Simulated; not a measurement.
**Stack of 2H-MoS2 under Hf2CO2 MXene, upper layer turned by 180° in a perpendicular field**

What dipole does a perpendicular field induce in the stack of 2H-MoS2 under Hf2CO2 MXene, upper layer turned by 180°, and does the gap follow? A positive field points along +c.

Program: an electronic-structure code. Level of theory: plane-wave DFT, PBE-D3(BJ), built-in PAW. Results are calculated unless marked as measured.

## (1) The structure

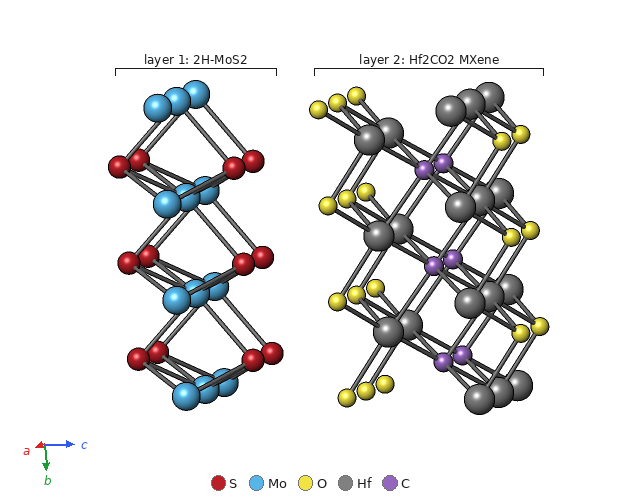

The cell as given, from the side, with the c axis across the page (sulfur red, molybdenum blue, oxygen yellow, hafnium grey, carbon purple). 2×3×1 cells are drawn. Bonds to atoms that aren't drawn are left out. Some periodic images of atoms are drawn too.

The cell holds 8 atoms: 2 S, 1 Mo, 2 O, 2 Hf and 1 C. Cell: a = 3.234 Å, b = 3.234 Å, c = 53.366 Å, α = 90.0°, β = 90.0°, γ = 120.0°. Regions: layer 1: 2H-MoS2, 3 atoms (2 S and 1 Mo); layer 2: Hf2CO2 MXene, 5 atoms (2 O, 2 Hf and 1 C). Vacuum lies along c.

## (2) Relaxing the slab

The starting cell is a guess, so the in-plane lattice and the atoms are relaxed first, with the slab cut off from its images along the normal.

The input, input.yaml:

```yaml
crystal:
  lattice:
    - [3.2345, 0.0, 0.0]
    - [-1.61725, 2.8011591685, 0.0]
    - [0.0, 0.0, 53.3655445358]
  atoms:
    - { symbol: S, position: [0.3333333333, 0.6666666667, 0.3953862025] }
    - { symbol: Mo, position: [0.0, 0.0, 0.4259545943] }
    - { symbol: S, position: [0.3333333333, 0.6666666667, 0.456522986] }
    - { symbol: O, position: [0.0, 0.0, 0.5118020996] }
    - { symbol: Hf, position: [0.6666666667, 0.3333333333, 0.53388979] }
    - { symbol: C, position: [0.3333333333, 0.6666666667, 0.5582079485] }
    - { symbol: Hf, position: [0.0, 0.0, 0.5825261071] }
    - { symbol: O, position: [0.6666666667, 0.3333333333, 0.6046137975] }
  periodic: [true, true, false]
kpoints:
  mp_grid: { grid: [12, 12, 1] }
hamiltonian:
  xc: pbe
  dispersion: d3bj
scf:
  occupations: { method: fermi_dirac, width: 0.05 }
  convergence: { dr2_threshold: 1.0e-09 }
relax:
  f_tol: 0.004
  max_steps: 90
  cell: {}
output:
  write_potential: true
  write_density: true
  volumetric_format: npy
```

The run is started by

```console
$ dft run input.yaml --threads 2 --pin off --max-ram 4096MiB --backend cpu --events-out ev --progress --plain --runs-dir out
```

Numbers of over 12 decimals in the logs are rounded to 6 here.

The program printed:

```text
Warning: relax.cell: scf.convergence.dr2_threshold = 1e-9 eV is looser than the 1.78579290989e-10 eV advised for a relaxation that steers and ends on the stress (1e-10 eV for each atom of the cell: 8, times the square of relax.cell.stress_2d_tol = 0.05 N/m over 21.2 Å (the atoms' height at the walk's start and 5 Å past either face), 2.362e-2 GPa, over a crystal's default 0.05). What an SCF threshold leaves in a stress goes as its square root, and in the free energy as the threshold itself, and one threshold admits the most on a small cell: [figures from the program's tests cut] Set scf.convergence.dr2_threshold to 1.78579290989e-10 eV or tighter. [rest of the remark cut]
Engine: dft, aarch64-unknown-linux-gnu
Pseudopotentials: kind: paw
Pseudopotential: S, paw, valence charge 6, recommended cutoff 420 eV (normal), S.paw
Pseudopotential: Mo, paw, valence charge 14, recommended cutoff 420 eV (normal), Mo.paw
Pseudopotential: O, paw, valence charge 6, recommended cutoff 420 eV (normal), O.paw
Pseudopotential: Hf, paw, valence charge 26, recommended cutoff 420 eV (normal), Hf.paw
Pseudopotential: C, paw, valence charge 4, recommended cutoff 420 eV (normal), C.paw
Functional definition: PBE
  parameter kappa = 0.804
  parameter beta = 0.066725
  exchange = pbe_x(kappa = kappa, mu = beta*pi^2/3)
  correlation = pbe_c(beta = beta)
Crystal: 8 atoms, lattice volume = 483.510 Å³
Basis set: ecut = 420 eV, 9623 PW (Γ), exchange–correlation on 48×48×720 points (8 copies of the dense FFT grid, shifted against one another)
Bands: 57, of which v1, the nominal top of the filled ones, is band 47 counted from 1 (46 counted from 0)
Symmetry: 6 space group operations
Space group: P3m1 (ITA 156), of the structure as read, at distance tolerance 7.8e-5 Å
k-points: 19 of 144 (time reversal used)
Non-local potential: S, projectors of the file, l = 0: 2, l = 1: 2, l = 2: 2
Non-local potential: Mo, projectors of the file, l = 0: 3, l = 1: 2, l = 2: 2, l = 3: 1
Non-local potential: O, projectors of the file, l = 0: 2, l = 1: 2, l = 2: 1
Non-local potential: Hf, projectors of the file, l = 0: 3, l = 1: 2, l = 2: 2, l = 3: 3
Non-local potential: C, projectors of the file, l = 0: 2, l = 1: 2, l = 2: 1
PAW form: soft (Blöchl's): semilocal exchange-correlation on the pseudo side does not see the compensation charge
PAW one-centre angular grid: S, 110 points (default); XC on 64 Gauss nodes
PAW one-centre angular grid: Mo, 590 points (default); XC on 64 Gauss nodes
PAW one-centre angular grid: O, 110 points (default); XC on 64 Gauss nodes
PAW one-centre angular grid: Hf, 590 points (default); XC on 64 Gauss nodes
PAW one-centre angular grid: C, 110 points (default); XC on 64 Gauss nodes
Initial density: superposition of atomic densities (neutral atoms: chi_scale 0, normalization atom), corrected by the library's trained network
Initial wavefunctions: pseudopotential atomic-orbital guess
Functional: x = pbe(κ = 0.804, μ = 0.219515), c = pbe(β = 0.066725)
SCF iter   1: F=—  HF=-39598.839061 eV  |F-HF|=—  |Δ(HF+E_count)|=         —  Δρ=2.94e-3  dr2=3.75e-1  ethr=1.77e-3  ⟨swp⟩=13.3  Hψ=6983  notcnv=0  defer=12
preconditioner: auto → Resta (q_TF=auto, 2.077 Å⁻¹)  ε∞=2.5  [insulator: Δε(μ)=0.741 eV  Ē_g=11.359 eV  σ=0.050 eV  W_gap=1.00  n_scr=34 (ndim 8)  ℏωp=14.1 eV  f_vac=0.734  D(μ)=0.00/eV (n_scr^D=0)  ε∞_Penn≈2.5  vacuum switching on, ρ_ref=9.4e-3 e/Å³]
SCF iter   2: F=—  HF=-39598.992702 eV  |F-HF|=—  |Δ(HF+E_count)|=   1.54e-1  Δρ=7.37e-3  dr2=1.16e1  ethr=3.98e-4  ⟨swp⟩=4.7  Hψ=2168  notcnv=0  defer=67  recentre
preconditioner: auto → LDOS  [metal: Δε(μ)=0.074 eV  Ē_g=11.599 eV  σ=0.050 eV  W_gap=0.33  n_scr=34 (ndim 8)  ℏωp=14.1 eV  f_vac=0.735  D(μ)=2.98/eV (n_scr^D=16)  β→1.0]
SCF iter   3: F=—  HF=-39598.832577 eV  |F-HF|=—  |Δ(HF+E_count)|=   1.60e-1  Δρ=2.29e-3  dr2=2.76e-1  ethr=3.98e-4  ⟨swp⟩=4.0  Hψ=1771  notcnv=0  defer=45
SCF iter   4: F=—  HF=-39598.821802 eV  |F-HF|=—  |Δ(HF+E_count)|=   1.08e-2  Δρ=1.67e-3  dr2=2.13e-1  ethr=2.93e-4  ⟨swp⟩=1.4  Hψ=1324  notcnv=0  defer=61
SCF iter   5: F=—  HF=-39598.807476 eV  |F-HF|=—  |Δ(HF+E_count)|=   1.43e-2  Δρ=7.15e-4  dr2=5.09e-2  ethr=2.27e-4  ⟨swp⟩=2.4  Hψ=1291  notcnv=0  defer=63
SCF iter   6: F=—  HF=-39598.806474 eV  |F-HF|=—  |Δ(HF+E_count)|=   1.00e-3  Δρ=3.90e-4  dr2=1.99e-2  ethr=5.42e-5  ⟨swp⟩=2.0  Hψ=1537  notcnv=0  defer=66
SCF iter   7: F=—  HF=-39598.805958 eV  |F-HF|=—  |Δ(HF+E_count)|=   5.16e-4  Δρ=2.12e-4  dr2=1.08e-3  ethr=2.12e-5  ⟨swp⟩=1.3  Hψ=1065  notcnv=0  defer=66
SCF iter   8: F=—  HF=-39598.806165 eV  |F-HF|=—  |Δ(HF+E_count)|=   2.07e-4  Δρ=2.24e-4  dr2=4.27e-4  ethr=1.15e-6  ⟨swp⟩=2.8  Hψ=2070  notcnv=0  defer=66
SCF iter   9: F=—  HF=-39598.806075 eV  |F-HF|=—  |Δ(HF+E_count)|=   8.99e-5  Δρ=6.48e-5  dr2=1.89e-4  ethr=4.54e-7  ⟨swp⟩=2.9  Hψ=1868  notcnv=0  defer=66
SCF iter  10: F=—  HF=-39598.806062 eV  |F-HF|=—  |Δ(HF+E_count)|=   1.26e-5  Δρ=2.59e-5  dr2=5.72e-6  ethr=2.01e-7  ⟨swp⟩=2.7  Hψ=1741  notcnv=0  defer=66
SCF iter  11: F=—  HF=-39598.805854 eV  |F-HF|=—  |Δ(HF+E_count)|=   2.08e-4  Δρ=8.53e-6  dr2=8.11e-7  ethr=6.08e-9  ⟨swp⟩=3.7  Hψ=2542  notcnv=0  defer=66
SCF iter  12: F=—  HF=-39598.805854 eV  |F-HF|=—  |Δ(HF+E_count)|=   1.26e-7  Δρ=3.30e-6  dr2=2.41e-7  ethr=8.63e-10  ⟨swp⟩=3.3  Hψ=2303  notcnv=0  defer=66
SCF iter  13: F=—  HF=-39598.805854 eV  |F-HF|=—  |Δ(HF+E_count)|=   5.17e-8  Δρ=1.94e-6  dr2=8.73e-8  ethr=2.57e-10  ⟨swp⟩=2.9  Hψ=1938  notcnv=0  defer=66
SCF iter  14: F=—  HF=-39598.805854 eV  |F-HF|=—  |Δ(HF+E_count)|=   3.48e-9  Δρ=5.98e-7  dr2=7.57e-9  ethr=9.29e-11  ⟨swp⟩=2.9  Hψ=1612  notcnv=0  defer=66
SCF iter  15: F=-39598.805854 eV  HF=-39598.805854 eV  |F-HF|=2.23e-9  |Δ(HF+E_count)|=   7.87e-9  Δρ=2.83e-7  dr2=2.89e-10  ethr=1.06e-12  ⟨swp⟩=11.2  Hψ=11570  notcnv=0
SCF 1 converged in 15 iterations: F = -39598.805854 eV  dr2 = 2.89e-10
  greatest PAW one-centre occupation: 0.999 electrons in one spin orbital (limit 2), on the Hf atom at site 6 (counted from 0), in its partial waves of l = 0
relax step   1: F+E_penalty+E_count = -39598.80585444 eV  Δ(F+E_penalty+E_count) = +0.000e0 eV  max|allowed force component| = 4.601e0 eV/Å  Δτ_max = 0.0000 Å  P = -8.966 N/m  Ω = 483.510 Å³  fix = [c, alpha, beta]  reactions: c +0.000 N/m  (15 SCF iters, accepted)
Crystal: 8 atoms, lattice volume = 482.659 Å³
Basis set: ecut = 420 eV, 9599 PW (Γ), exchange–correlation on 48×48×720 points (8 copies of the dense FFT grid, shifted against one another)
Initial density: handed on by an earlier stage of this run
[...]
SCF iter  15: F=-39599.737363 eV  HF=-39599.737363 eV  |F-HF|=4.15e-10  |Δ(HF+E_count)|=  3.13e-10  Δρ=1.91e-7  dr2=1.59e-10  ethr=1.06e-12  ⟨swp⟩=12.1  Hψ=8952  notcnv=0
SCF 3 converged in 15 iterations: F = -39599.737363 eV  dr2 = 1.59e-10
relax step   3: F+E_penalty+E_count = -39599.73736259 eV  Δ(F+E_penalty+E_count) = -2.714e-1 eV  max|allowed force component| = 1.588e-1 eV/Å  Δτ_max = 0.1920 Å  P = -4.439 N/m  Ω = 490.985 Å³  energy of the carried Pulay correction = -3.476e-3 eV  fix = [c, alpha, beta]  reactions: c -0.000 N/m  (15 SCF iters, accepted)
[...]
relax step   4: F+E_penalty+E_count = -39599.74869333 eV  Δ(F+E_penalty+E_count) = -1.133e-2 eV  max|allowed force component| = 5.101e-1 eV/Å  Δτ_max = 0.1919 Å  P = +0.569 N/m  Ω = 476.819 Å³  energy of the carried Pulay correction = +3.158e-3 eV  fix = [c, alpha, beta]  reactions: c +0.000 N/m  (15 SCF iters, accepted)
[...]
relax step   5: F+E_penalty+E_count = -39599.78038839 eV  Δ(F+E_penalty+E_count) = -3.170e-2 eV  max|allowed force component| = 4.991e-2 eV/Å  Δτ_max = 0.0475 Å  P = +0.343 N/m  Ω = 480.937 Å³  energy of the carried Pulay correction = +1.209e-3 eV  fix = [c, alpha, beta]  reactions: c +0.000 N/m  (13 SCF iters, accepted)
[...]
relax step   6: F+E_penalty+E_count = -39599.78185688 eV  Δ(F+E_penalty+E_count) = -1.468e-3 eV  max|allowed force component| = 2.845e-2 eV/Å  Δτ_max = 0.0738 Å  P = +0.136 N/m  Ω = 481.095 Å³  energy of the carried Pulay correction = +1.135e-3 eV  fix = [c, alpha, beta]  reactions: c +0.000 N/m  (13 SCF iters, accepted)
[...]
relax step   7: F+E_penalty+E_count = -39599.78205087 eV  Δ(F+E_penalty+E_count) = -1.940e-4 eV  max|allowed force component| = 7.698e-3 eV/Å  Δτ_max = 0.0231 Å  P = -0.015 N/m  Ω = 481.543 Å³  energy of the carried Pulay correction = +9.239e-4 eV  fix = [c, alpha, beta]  reactions: c -0.000 N/m  (12 SCF iters, accepted)
[...]
relax step   8: F+E_penalty+E_count = -39599.78207558 eV  Δ(F+E_penalty+E_count) = -2.471e-5 eV  max|allowed force component| = 2.400e-3 eV/Å  Δτ_max = 0.0031 Å  P = -0.001 N/m  Ω = 481.508 Å³  energy of the carried Pulay correction = +9.407e-4 eV  fix = [c, alpha, beta]  reactions: c -0.000 N/m  (10 SCF iters, accepted)
Initial wavefunctions: pseudopotential atomic-orbital guess (no wavefunctions were taken with the density)
iter 1 solved again at ethr=1.42e-7 eV; its pass at ethr=3.10e-3 eV (dr2=1.34e-4 eV) is discarded
SCF iter   1: F=—  HF=-39599.781382 eV  |F-HF|=—  |Δ(HF+E_count)|=         —  Δρ=1.18e-5  dr2=1.06e-7  ethr=1.42e-7  ⟨swp⟩=7.4  Hψ=13250  notcnv=0
SCF iter   2: F=—  HF=-39599.781173 eV  |F-HF|=—  |Δ(HF+E_count)|=   2.09e-4  Δρ=6.02e-6  dr2=6.08e-8  ethr=1.13e-10  ⟨swp⟩=5.6  Hψ=4226  notcnv=0
SCF iter   3: F=—  HF=-39599.781173 eV  |F-HF|=—  |Δ(HF+E_count)|=   3.34e-8  Δρ=3.32e-6  dr2=2.06e-8  ethr=6.47e-11  ⟨swp⟩=3.1  Hψ=2087  notcnv=0
SCF iter   4: F=—  HF=-39599.781173 eV  |F-HF|=—  |Δ(HF+E_count)|=   1.15e-8  Δρ=1.08e-6  dr2=9.31e-9  ethr=2.20e-11  ⟨swp⟩=3.1  Hψ=2297  notcnv=0
SCF iter   5: F=-39599.781173 eV  HF=-39599.781173 eV  |F-HF|=9.68e-10  |Δ(HF+E_count)|=  8.88e-10  Δρ=3.30e-7  dr2=7.22e-10  ethr=1.06e-12  ⟨swp⟩=17.0  Hψ=12034  notcnv=0
SCF 9 converged in 5 iterations: F = -39599.781173 eV  dr2 = 7.22e-10
relax step   9: F+E_penalty+E_count = -39599.78117337 eV  Δ(F+E_penalty+E_count) = +9.022e-4 eV  max|allowed force component| = 2.405e-3 eV/Å  Δτ_max = 0.0000 Å  P = -0.033 N/m  Ω = 481.508 Å³  fix = [c, alpha, beta]  reactions: c -0.000 N/m  stress off target by 3.33e-2 N/m on what of the cell is left free  SCF on the basis re-selected at this cell (its energy is not comparable with the rows above)  (5 SCF iters)
basis re-selected at this cell: Δ(F+E_penalty+E_count) = +9.022e-4 eV, ΔP = -0.032 N/m vs the last step (what re-selecting the basis moved, of the pressure what is left beyond the Pulay correction that the steps carried, after the strain that the cell walked since its last selection, with what the two solves' SCF thresholds leave and, on support functions, any second-order correction that the steps lacked; it is no m [...]
WARN: The output density's exchange-correlation potential varies sharply where the density is thin. Do not read a vacuum level from v_tot or v_xc, or from such a field of the output density. On a cell that repeats whose density bears no net charge and no dipole along the vacuum's axis use v_es (v_loc + v_h of the components); under efield.dipole_correction with no amplitude use v_es + v_field, which holds any externa [...]
SCF converged after 5 iterations
Free energy (F): -39599.781173 eV
Harris-Foulkes:  -39599.781173 eV  (|F-HF|=9.68e-10)
Internal energy: -39599.781167 eV  (E = F + TS)
E sigma→0 (E₀):  -39599.781170 eV
Entropy (-TS):   -0.000006 eV (-0.001 meV/atom)
Fermi energy:    -5.050788 eV
--- Per-component energies (eV) ---
  E_band       = -2044.684895
  E_kinetic    = 1939.612608
  E_local      = -861902.121065  (includes V_loc(G=0)·N_el)
  E_nonlocal   = -2164.478736
  E_hartree    = 429326.854889
  E_xc         = -1174.957072
  E_vxc        = -1186.238926  (∫ρ·V_xc dr)
  E_paw        = -18672.203456  (= ΣΔE_a)
  E_vpaw       = 2614.818099  (= ΣTr[D̂ρ^β])
  E_aug_tail   = 0.004946  (compensation charges beyond the density's cutoff)
  E_ewald      = 413049.671961
  E_disp       = -2.165243  (pairwise vdW)
  E_smearing   = -0.000006  (= −TS)
  E_closure    = 0.000000  (closes the sum)
  Σ components = -39599.781173   (vs F -39599.781173, Δ=0.00e0)
--- Forces (eV/Å), atoms counted from 1 ---
  atom   1  S      0.00000000    -0.00000000     0.00081856
  atom   2  Mo     0.00000000    -0.00000000    -0.00240545
  atom   3  S      0.00000000    -0.00000000     0.00139621
  atom   4  O      0.00000000    -0.00000000     0.00023751
  atom   5  Hf     0.00000000     0.00000000    -0.00046776
  atom   6  C      0.00000000     0.00000000     0.00187471
  atom   7  Hf     0.00000000     0.00000000    -0.00108126
  atom   8  O      0.00000000     0.00000000    -0.00037642
  max |Σ_I F_I| component: 3.90e-6 eV/Å
--- 2D stress c σ (N/m, compression-positive) ---
       -0.033272      -0.000000      -0.000000
       -0.000000      -0.033272      -0.000000
       -0.000000      -0.000000      -0.000000
  P = ½ c Tr σ = -0.0333 N/m
--- Band table (eV; the first three rows and the last of 19) ---
  k-point 0: bands = [... 43 lower, -6.7969, -5.7043, -5.4720, -5.4720, -3.3072, -3.3072, -3.1638, -3.1638, ... 6 higher]
  k-point 1: bands = [... 43 lower, -6.6655, -6.0813, -5.7836, -5.7286, -3.4266, -3.2717, -3.2320, -3.1299, ... 6 higher]
  k-point 2: bands = [... 43 lower, -6.9354, -6.5470, -6.1815, -6.1116, -3.6934, -3.5866, -3.4513, -3.3857, ... 6 higher]
  k-point 18: bands = [... 43 lower, -8.0214, -7.9949, -7.9712, -6.0181, -4.4941, -2.8832, -2.8442, -2.5165, ... 6 higher]
  the weakly bound empty levels are not read free of the cell's end (no_gap_told)
--- Relaxed structure (8 steps of the walk, 8 accepted, 1 SCFs on fresh bases) ---
  F+E_penalty+E_count = -39599.78117337 eV   max|allowed force component| = 2.405e-3 eV/Å   (the final SCF, on the basis selected at the relaxed cell)
  cell:  # Å, volume = 481.5077 Å³
    - [3.227794, -4.96338391904139e-19, 0]
    - [-1.613897, 2.795352, 0]
    - [0, 0, 53.3655445358]
  atoms:
    - { symbol: S, position: [0.333333, 0.666667, 0.401328] }
    - { symbol: Mo, position: [-1.85037170768166e-17, -3.238150488543901e-17, 0.430245] }
    - { symbol: S, position: [0.333333, 0.666667, 0.459100] }
    - { symbol: O, position: [-1.8503717076817063e-17, -3.2381504885438645e-17, 0.511987] }
    - { symbol: Hf, position: [0.666667, 0.333333, 0.529767] }
    - { symbol: C, position: [0.333333, 0.666667, 0.555621] }
    - { symbol: Hf, position: [-1.8503717076816555e-17, -3.238150488543829e-17, 0.581475] }
    - { symbol: O, position: [0.666667, 0.333333, 0.599381] }
```

Elapsed: 4.8 min, on 2 threads of Arm Neoverse V2, shared host; peak memory 0.94 GiB; 9.5 min of CPU time.

Step by step:

| step | energy less that of the first step (eV) | largest force component (eV/Å) | volume (Å³) |
| --- | --- | --- | --- |
| 1 | 0.0000 | 4.6006 | 483.51 |
| 2 | -0.6601 | 2.9962 | 482.66 |
| 3 | -0.9315 | 0.1588 | 490.98 |
| 4 | -0.9428 | 0.5101 | 476.82 |
| 5 | -0.9745 | 0.0499 | 480.94 |
| 6 | -0.9760 | 0.0285 | 481.09 |
| 7 | -0.9762 | 0.0077 | 481.54 |
| 8 | -0.9762 | 0.0024 | 481.51 |
| 9* | -0.9753 | 0.0024 | 481.51 |

Relaxation steps marked * repeat the geometry before them on a plane-wave basis chosen anew for their cell, so energy and pressure can jump there.

Forces are held to the 6 operations that the run works with; a distortion that breaks them can't arise in this run.

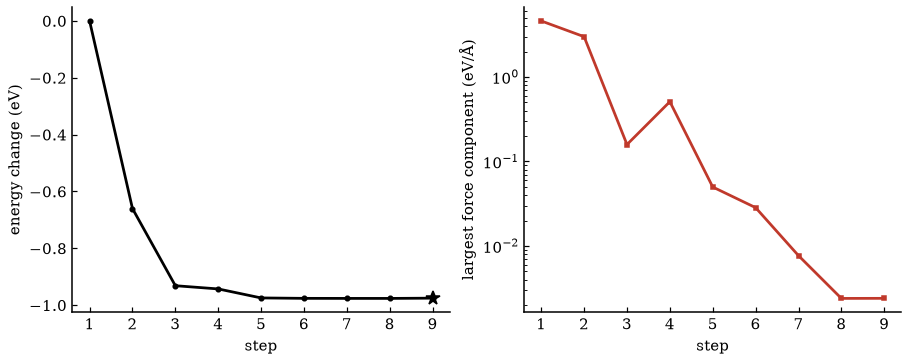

Energy and largest force along the relaxation. Stars mark steps on a basis chosen anew.

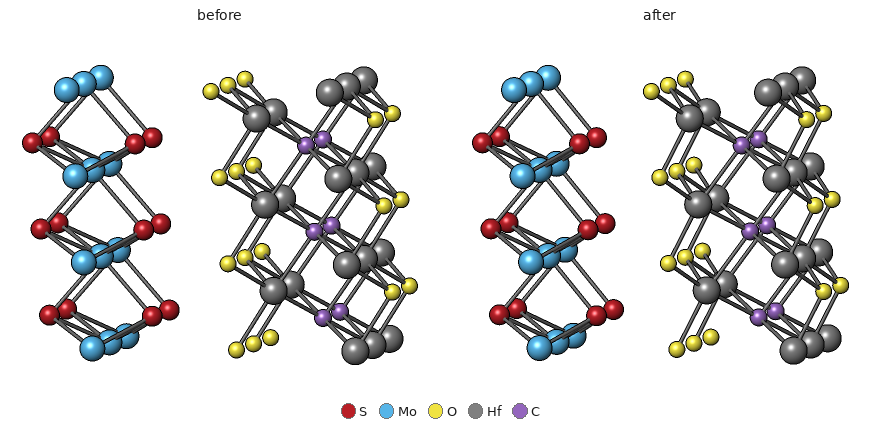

The structure before and after the relaxation, drawn at the same scale. Bonds to atoms that aren't drawn are left out.

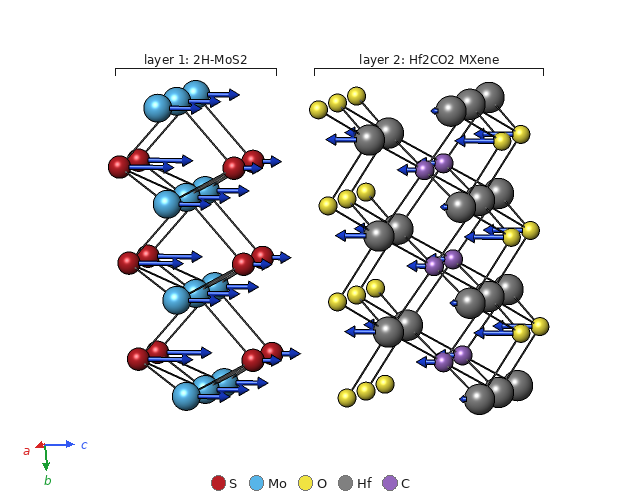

Displacements in the relaxation, exaggerated, measured against the changing cell; the longest in the cell stands for 0.32 Å. Bonds to atoms that aren't drawn are left out. 2×3×1 cells are drawn. Some periodic images of atoms are drawn too.

| cell as run | before | after | change |
| --- | --- | --- | --- |
| a (Å) | 3.234 | 3.228 | -0.2 % |
| b (Å) | 3.234 | 3.228 | -0.2 % |

The atoms that moved most (Å, along periodic axes as changes of fractional coordinates times the final cell, across vacuum about the mean position):

| atom | dx | dy | dz | length |
| --- | --- | --- | --- | --- |
| S1 | 0.000 | 0.000 | 0.317 | 0.317 |
| O8 | 0.000 | 0.000 | -0.279 | 0.279 |
| Mo2 | 0.000 | 0.000 | 0.229 | 0.229 |
| Hf5 | 0.000 | 0.000 | -0.220 | 0.220 |
| C6 | 0.000 | 0.000 | -0.138 | 0.138 |
| S3 | 0.000 | 0.000 | 0.138 | 0.138 |
| Hf7 | 0.000 | 0.000 | -0.056 | 0.056 |
| O4 | 0.000 | 0.000 | 0.010 | 0.010 |

The lattice constant a goes from 3.234 to 3.228 Å.

(Continued in part 2 of 3.)

[Logs are printed without paths, hosts, clocks, repeated set-up lines and the standing remarks that a program may print on its own settings, such as how far it seeks lower states.]

[Hosts, paths, dates, database ids (printed as entryN), source tags and the programs' standing remarks are cut or masked in the printed files.]

[Maps of the electrostatic potential energy from the program leave out the sawtooth potential of an applied field or a dipole correction, so their vacuum need not be flat; planar profiles and work functions include it.]
